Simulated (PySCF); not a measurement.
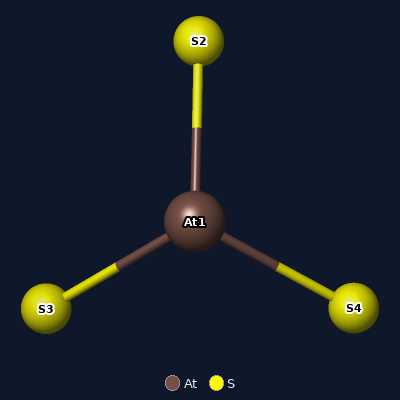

Structure of AtS₃⁻, singlet.

Unscaled harmonic wavenumbers and double-harmonic intensities, PBE0/def2-SVPD (ECP) in PySCF 2.14.0, isolated molecule. The structure is the lowest point that the starts tried gave, with the shape that electron-pair counting expects. Degenerate modes count as one line, with their intensities summed. Lorentzian lines of 5 cm⁻¹ full width. Close modes add up in the curve.

Which lines are the most intense, and is the structure a minimum?

Answer. The most intense lines (point group C3v) lie at 345.1 cm⁻¹ (191.7 km/mol, e), 127.5 cm⁻¹ (10.4 km/mol, a1) and 112.0 cm⁻¹ (4.2 km/mol, e). It has no imaginary mode, so it is a minimum.

```
 cm⁻¹  km/mol  symmetry
112.0     4.2    e (×2)
127.5    10.4        a1
345.1   191.7    e (×2)
353.7     1.7        a1
```

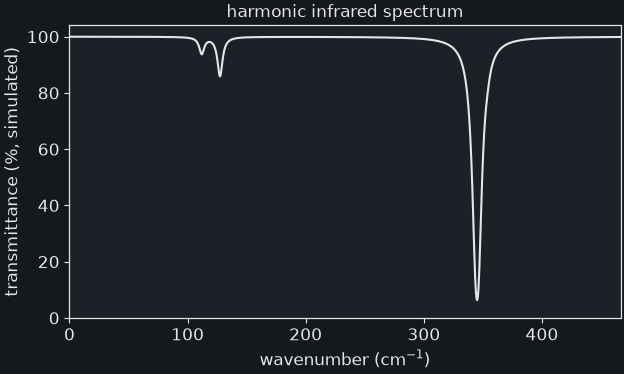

Known limits of this run: spin-orbit coupling is left out, and with At it can shift these values; double-zeta basis on some or all atoms.

One of the runs behind this, made with PySCF (4 atoms in its input), took 36 s on 2 threads of Arm Neoverse V2. The host was shared, so the time is rough.
